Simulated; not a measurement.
# λ, α²F and ρ(T) of Cu-Os-Os-Cu stack of (100) layers, part 2 of 4

How good a conductor is Cu-Os-Os-Cu stack of (100) layers when only phonons scatter, and how much computing does the answer need?

DFT PBE, scalar-relativistic, plane waves, PAW; PAW set soft_1.

So far: Set-up; Rough relaxation.

### Step 3. Relaxation

The structure is brought to rest under this functional.

The input, input.yaml:

```yaml
crystal:
  lattice:
    - [2.6909492248, 0.0, 0.0]
    - [0.0, 2.6909492248, 0.0]
    - [0.0, 0.0, 35.2952772987]
  atoms:
    - { symbol: Cu, position: [0.0, 0.0, 0.1593710183] }
    - { symbol: Os, position: [0.5, 0.5, 0.2112758252] }
    - { symbol: Os, position: [0.0, 0.0, 0.2632250509] }
    - { symbol: Cu, position: [0.5, 0.5, 0.3151298578] }
  periodic: [true, true, false]
kpoints:
  mp_grid: { grid: [12, 12, 1] }
hamiltonian:
  xc: pbe
  pseudopotentials: { kind: paw, paw: { folder: soft_1 } }
scf:
  occupations: { method: gaussian, width: 0.1 }
output:
  forces: true
  stress: true
  eigenvalues: true
relax:
  adjacent_minimum: "off"
  f_tol: 0.005
  max_steps: 80
  cell: { stress_2d_tol: 0.02 }
```

On the command line:

```console
> dft run input.yaml --threads 4 --pin off --max-ram 12288MiB --backend cpu --events-out ev --progress --plain --runs-dir out
```

Numbers of over 12 decimals in the logs are rounded to 6 here.

What it wrote:

```text
[the first part of the log is left out]
  E_vpaw       = -1992.751835  (= ΣTr[D̂ρ^β])
  E_aug_tail   = 0.002929  (compensation charges beyond the density's cutoff)
  E_ewald      = 181962.179663
  E_smearing   = -0.015568  (= −TS)
  E_closure    = 0.000000  (closes the sum)
  Σ components = -36019.963739   (vs F -36019.963739, Δ=0.00e0)
--- Forces (eV/Å), atoms counted from 1 ---
  atom   1  Cu    -0.00000000    -0.00000000     0.00228779
  atom   2  Os     0.00000000     0.00000000    -0.00142325
[...]
0.000000       0.011720       0.000000
        0.000000       0.000000       0.000000
  P = ½ c Tr σ = 0.0117 N/m
--- Band table (eV; the first three rows and the last of 28) ---
[...]
--- Relaxed structure (5 steps of the walk, 5 accepted, 1 SCFs on fresh bases) ---
[...]
cell:  # Å, volume = 260.6884 Å³
    - [2.717707, 0, 0]
    - [0, 2.717707, 0]
    - [0, 0, 35.2952772987]
  atoms:
    - { symbol: Cu, position: [0, 0, 0.160465] }
    - { symbol: Os, position: [0.5, 0.5, 0.212288] }
    - { symbol: Os, position: [0, 0, 0.262213] }
    - { symbol: Cu, position: [0.5, 0.5, 0.314036] }
```

The job ended after 45 s (4 threads of Arm Neoverse V1, shared host; peak memory 0.76 GiB).

Relaxation path:

| step | energy less that of the first step (eV) | largest force component (eV/Å) | volume (Å³) |
| --- | --- | --- | --- |
| 1 | 0.0000 | 0.3487 | 255.58 |
| 2 | -0.0089 | 0.0586 | 257.95 |
| 3 | -0.0098 | 0.0840 | 261.09 |
| 4 | -0.0112 | 0.0123 | 260.43 |
| 5 | -0.0113 | 0.0021 | 260.69 |
| 6 | -0.0121 | 0.0023 | 260.69 |

The log counts 1 steps on a newly chosen plane-wave basis, not all of them marked here; energy and pressure can jump at such steps.

| cell as run | before | after | change |
| --- | --- | --- | --- |
| a (Å) | 2.691 | 2.718 | +1.0 % |
| b (Å) | 2.691 | 2.718 | +1.0 % |

The atoms that moved most (Å, along periodic axes as changes of fractional coordinates times the final cell, across vacuum about the mean position):

| atom | dx | dy | dz | length |
| --- | --- | --- | --- | --- |
| Cu1 | 0.000 | 0.000 | 0.039 | 0.039 |
| Cu4 | 0.000 | 0.000 | -0.039 | 0.039 |
| Os3 | 0.000 | 0.000 | -0.036 | 0.036 |
| Os2 | 0.000 | 0.000 | 0.036 | 0.036 |

The relaxed structure:

```xyz
4
Lattice="2.7177 0.0000 0.0000 0.0000 2.7177 0.0000 0.0000 0.0000 35.2953" Properties=species:S:1:pos:R:3
Cu    0.0000    0.0000    5.6636
Os    1.3589    1.3589    7.4928
Os    0.0000    0.0000    9.2549
Cu    1.3589    1.3589   11.0840
```

The relaxation ends with a largest force component of 0.0023 eV/Å.

### Step 4. Relaxing tightly for phonons

Phonons are second derivatives about the minimum, so the remaining forces must be small: the thresholds are tightened.

input.yaml, the sections that differ from step 3:

```yaml
crystal:
  lattice:
    - [2.71770652, 0.0, 0.0]
    - [0.0, 2.71770652, 0.0]
    - [0.0, 0.0, 35.2952772987]
  atoms:
    - { symbol: Cu, position: [0.0, 0.0, 0.1604645358] }
    - { symbol: Os, position: [0.5, 0.5, 0.2122882587] }
    - { symbol: Os, position: [0.0, 0.0, 0.2622126174] }
    - { symbol: Cu, position: [0.5, 0.5, 0.3140363403] }
  periodic: [true, true, false]
scf:
  occupations: { method: methfessel_paxton, width: 0.2 }
relax:
  adjacent_minimum: "off"
  f_tol: 0.001
  max_steps: 60
  cell: { stress_2d_tol: 0.002 }
# kpoints, hamiltonian, output: as in step 3
```

What it wrote:

```text
[the first part of the log is left out]
  E_vpaw       = -1992.523986  (= ΣTr[D̂ρ^β])
  E_aug_tail   = 0.002927  (compensation charges beyond the density's cutoff)
  E_ewald      = 182294.859695
  E_smearing   = -0.000318  (= −TS)
  E_closure    = -0.000000  (closes the sum)
  Σ components = -36019.954921   (vs F -36019.954921, Δ=0.00e0)
--- Forces (eV/Å), atoms counted from 1 ---
  atom   1  Cu     0.00000000    -0.00000000    -0.00048707
  atom   2  Os    -0.00000000     0.00000000     0.00032998
[...]
0.000000       0.000000       0.000000
  P = ½ c Tr σ = 0.0008 N/m
--- Band table (eV; the first three rows and the last of 28) ---
[...]
--- Relaxed structure (4 steps of the walk, 4 accepted, 1 SCFs on fresh bases) ---
[...]
cell:  # Å, volume = 260.0352 Å³
    - [2.714300, 0, 0.0]
    - [0, 2.714300, 0.0]
    - [0.0, 0.0, 35.2952772987]
  atoms:
    - { symbol: Cu, position: [0, 0, 0.160323] }
    - { symbol: Os, position: [0.500000, 0.500000, 0.212176] }
    - { symbol: Os, position: [0, 0, 0.262324] }
    - { symbol: Cu, position: [0.500000, 0.500000, 0.314178] }
```

Wall time 35 s (4 threads); peak memory 0.75 GiB.

Relaxation path:

| step | energy less that of the first step (eV) | largest force component (eV/Å) | volume (Å³) |
| --- | --- | --- | --- |
| 1 | 0.0000 | 0.0371 | 260.69 |
| 2 | -0.0002 | 0.0034 | 260.35 |
| 3 | -0.0003 | 0.0067 | 259.89 |
| 4 | -0.0003 | 0.0004 | 260.04 |
| 5 | -0.0002 | 0.0005 | 260.04 |

The log counts 1 steps on a newly chosen plane-wave basis, not all of them marked here; energy and pressure can jump at such steps.

| cell as run | before | after | change |
| --- | --- | --- | --- |
| a (Å) | 2.718 | 2.714 | -0.1 % |
| b (Å) | 2.718 | 2.714 | -0.1 % |

The relaxed structure:

```xyz
4
Lattice="2.7143 0.0000 0.0000 0.0000 2.7143 0.0000 0.0000 0.0000 35.2953" Properties=species:S:1:pos:R:3
Cu    0.0000    0.0000    5.6587
Os    1.3571    1.3571    7.4888
Os    0.0000    0.0000    9.2588
Cu    1.3571    1.3571   11.0890
```

### Step 5. Phonons: q 2×2×1, k 6×6×1

Before any scattering is computed, the phonons show whether the structure is a minimum.

The input, input.yaml:

```yaml
crystal:
  lattice:
    - [2.7142996172, 0.0, 0.0]
    - [0.0, 2.7142996172, 0.0]
    - [0.0, 0.0, 35.2952772987]
  atoms:
    - { symbol: Cu, position: [0.0, 0.0, 0.1603232084] }
    - { symbol: Os, position: [0.5, 0.5, 0.2121763963] }
    - { symbol: Os, position: [0.0, 0.0, 0.2623244798] }
    - { symbol: Cu, position: [0.5, 0.5, 0.3141776677] }
  periodic: [true, true, false]
kpoints:
  mp_grid: { grid: [6, 6, 1] }
hamiltonian:
  xc: pbe
  pseudopotentials: { kind: paw, paw: { folder: soft_1 } }
scf:
  occupations: { method: methfessel_paxton, width: 0.2 }
output:
  eigenvalues: true
phonons:
  method: dfpt
  qmesh: [2, 2, 1]
  temperatures: { t_max: 1000, t_step: 50 }
  qpath:
    path: [[0.0, 0.0, 0.0], [0.0, 0.5, 0.0], [0.5, 0.5, 0.0], [0.0, 0.0, 0.0]]
    npoints: 10
```

What it wrote:

```text
Warning: crystal.symmetry: narrowed to the stabiliser of the run's FFT grids — unitary ops 16 → 8. A phonons.method: dfpt run fills in the rows of the dynamical matrix that it does not solve by its symmetry operations, which is exact only for operations that map its FFT grids onto themselves: filled in by any other, the frequencies could depend on the order in which like atoms are typed, or, by more than the grids' own error, on where the crystal sits among the grids' points. Excluded: 8 operations. The run can therefore solve more perturbations, solve them on more k-points, or both, and cost more. [rest of the remark cut]
[...]
Crystal: 4 atoms, lattice volume = 260.035 Å³
Basis set: ecut = 420 eV, 5177 PW (Γ), exchange–correlation on 40×40×480 points (8 copies of the dense FFT grid, shifted against one another)
Bands: 42, of which v1, the nominal top of the filled ones, is band 35 counted from 1 (34 counted from 0)
Symmetry: 16 space group operations
k-points: 10 of 36 (irreducible under 8 space group operations)
[...]
SCF iter   1: F=—  HF=-36026.029418 eV  |F-HF|=—  |Δ(HF+E_count)|=         —  Δρ=1.92e-1  dr2=1.43e2  ethr=3.10e-3  ⟨swp⟩=16.4  Hψ=3171  notcnv=0
[...]
SCF iter  17: F=-36019.825984 eV  HF=-36019.825984 eV  |F-HF|=4.07e-10  |Δ(HF+E_count)|=  1.16e-10  S|Δr|=    0.00e0  Δρ=3.12e-8  dr2=1.70e-12  ethr=1.00e-12  ⟨swp⟩=8.6  Hψ=2303  notcnv=0
SCF 1 converged in 17 iterations: F = -36019.825984 eV  dr2 = 1.70e-12
[...]
phonons: the bands overlap, so this run is a metal and interpolates without the dipole-dipole term. If the crystal is really an insulator or semiconductor, its LO-TO splitting is missing
NSCF: frozen V_eff on 10 k-points
WARN: eigensolver did not converge (k=7): 1 band(s) unlocked after 3 eigensolves, warm-restarted (20 sweeps on the last) at ethr=2.87e-12 eV (storage-precision floor; scheduled 1.00e-12 eV) (lowest unlocked band 41, counted from 0; max residual 3.71e-5 eV among the unlocked bands, 3.71e-5 eV over every band; other slots of this pass that fall short are told together in one closing line; warning suppressed until the next SCF loop or pass starts)
[...]
DFPT response loops at q = (0, 0, 0) (fractional): preconditioner auto → none (partly filled bands, converged f_vac=0.750); β = 0.50; Broyden in place of MSR1
[...]
SCF converged after 17 iterations
Stability not checked: this state was not tested for a lower state beside it, because cold or Methfessel-Paxton smearing, or corrected tetrahedra, fill the levels in a way that the test cannot read (fill_not_monotonic; see scf.lower_state_search)
Free energy (F): -36019.825984 eV
[...]
Internal energy: -36019.826237 eV  (E = F + TS)
E sigma→0 (E₀):  -36019.826048 eV
Entropy (-TS):   0.000253 eV (0.063 meV/atom)
Fermi energy:    -4.401405 eV
[...]
--- Band table (eV; the first three rows and the last of 10) ---
  k-point 0: bands = [... 31 lower, -5.9941, -5.5933, -5.5933, -4.2204, -3.8944, -3.7593, -2.5836, -2.5836, ... 3 higher]
  k-point 1: bands = [... 31 lower, -6.1383, -5.8223, -5.6083, -4.8318, -4.5987, -3.5575, -2.8588, -2.5613, ... 3 higher]
  k-point 2: bands = [... 31 lower, -6.3003, -5.8001, -5.4069, -5.3932, -4.5798, -2.9514, -2.4892, -2.1239, ... 3 higher]
  k-point 9: bands = [... 31 lower, -4.6019, -3.2549, -3.2549, -1.4767, -1.4767, -0.9363, -0.9363, 2.3895, ... 3 higher]
--- Phonons (Γ-DFPT): 8 representative perturbations + reference (Σ response iterations 40) ---
  ASR residual: 1.237e-4 → 0.000e0 eV/Å²; symmetrization residual: 4.257e-5 eV/Å²
  The last average, over the group as it would stand without the narrowing to the FFT grids, took up to 1.677e-5 eV/Å² of the zone centre's force constants
  ASR residual per site (eV/Å²): 6.96e-5 8.94e-5 1.24e-4 1.03e-4
  Γ frequencies (cm⁻¹): 0.00 0.00 0.00 102.94 102.94 123.29 123.29 150.63 177.40 177.40 187.52 208.82
--- Phonons (arbitrary-q DFPT): 3 irreducible q on the 2×2×1 mesh ---
  q = [0.0000, 0.0000, 0.0000] (star 1, of the zone-centre solve; hermiticity 4.99e-6, symmetrization 4.19e-13, taken by the last average 9.83e-7): -0.00 -0.00 0.00 102.94 102.94 123.29 123.29 150.63 177.40 177.40 187.52 208.82
  q = [0.0000, -0.5000, 0.0000] (star 2, 12 solved perturbations on 16 of 36 k-point pairs; hermiticity 9.63e-7, symmetrization 2.19e-9, taken by the last average 7.63e-7): 87.44 87.44 100.56 100.56 128.29 128.29 154.23 154.23 170.31 170.31 212.15 212.15
  q = [-0.5000, -0.5000, 0.0000] (star 1, 8 solved perturbations in 104 linear systems a pass and spin channel, the states on 16 of 36 k-point pairs; hermiticity 9.26e-7, symmetrization 1.17e-9, taken by the last average 7.55e-7): 123.62 123.62 132.01 132.01 145.45 145.45 172.24 172.24 172.59 172.59 205.07 205.07
  sum rule: each row above includes the acoustic sum rule's correction from the zone centre's row sums; it moved no ω² by more than (0.66 cm⁻¹)²
  mesh force constants: q→R imaginary residual 1.67e-17; ASR residual 1.237e-4 → 0.000e0 eV/Å²; symmetrization residual 3.862e-15 eV/Å²
  interpolated dispersion: 31 rows × 12 modes
  density of states and harmonic sums: on the 24×24×1 q-mesh, interpolated from the force constants of a 2×2×1 supercell (no non-analytic term)
  largest difference from the sums on the solved wave vectors: F 1.72e-1 eV, S 2.36e-4 and C_V 6.42e-5 eV/K
  zero-point energy: 0.105496 eV/cell   skipped modes (ω ≤ 0): 3   left out of the sums: 4.34e-4 of the cell's modes: C_V's classical limit lies that fraction below 3 k_B per atom; for a crystal, a wire or a layer, F and S can be off by more, and a phonons.interpolated_qmesh denser along its periods is the remedy for the sampling
```

Elapsed: 3.2 min, on 4 threads; peak memory 1.1 GiB; 12 min of CPU time.

Numbers from this step:

- zero point energy: 0.1055 eV/cell
- share of imaginary modes in the plain interpolation between solved wavevectors: 0
- highest frequency, solved or plainly interpolated: 214.9 cm⁻¹

Solved on the 2×2×1 mesh alone; all other wavevectors are interpolated. Phonon branches along the path, in cm⁻¹:

| point | branch 1 | branch 2 | branch 3 | branch 4 | branch 9 | branch 10 | branch 11 | branch 12 |
| --- | --- | --- | --- | --- | --- | --- | --- | --- |
| Γ | 0 | 0 | 0 | 103 | 177 | 177 | 188 | 209 |
| X | 87 | 87 | 101 | 101 | 170 | 170 | 212 | 212 |
| M | 124 | 124 | 132 | 132 | 173 | 173 | 205 | 205 |
| Γ | 0 | 0 | 0 | 103 | 177 | 177 | 188 | 209 |

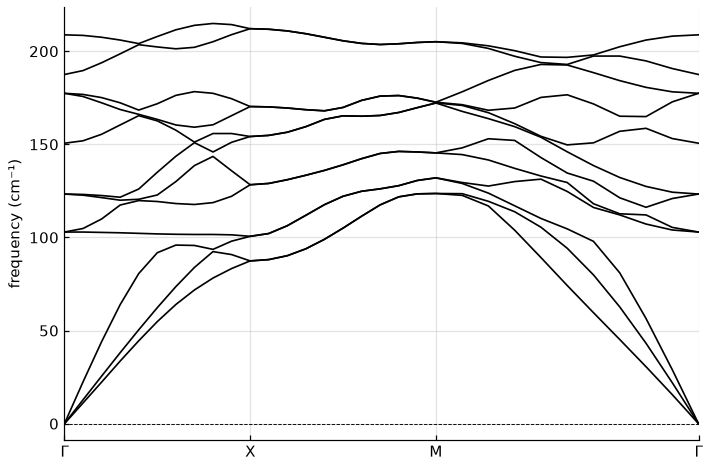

Phonon branches along the path.

Lowest modes at the softest wavevector of the mesh. The modes at q = (0.500, 0.000, 0.000) (shares of kinetic energy by element, %):

| mode | frequency (cm⁻¹) | Cu % | Os % |
| --- | --- | --- | --- |
| 1 | 87.4 | 22 | 78 |
| 2 | 87.4 | 22 | 78 |
| 3 | 100.6 | 98 | 2 |
| 4 | 100.6 | 98 | 2 |
| 5 | 128.3 | 2 | 98 |
| 6 | 128.3 | 2 | 98 |

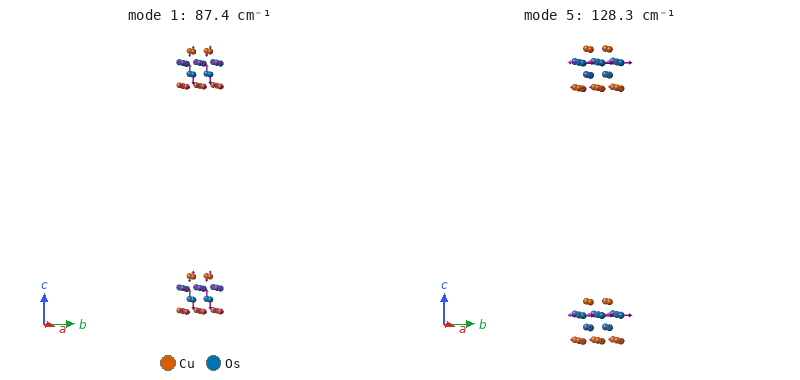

Displacement patterns of modes 1 and 5 at q = (0.500, 0.000, 0.000); arrows are exaggerated. 2×2×2 cells are drawn. Some periodic images of atoms are drawn too.

Among the solved wavevectors the lowest mode, translations apart, is 87.4 cm⁻¹, so these are real on this k mesh.

(Continued in part 3 of 4.)

[Logs are printed without paths, hosts, clocks, repeated set-up lines and the standing remarks that a program may print on its own settings, such as how far it seeks lower states.]

[Hosts, paths, dates, database ids (printed as entryN), source tags and the programs' standing remarks are cut or masked in the printed files.]
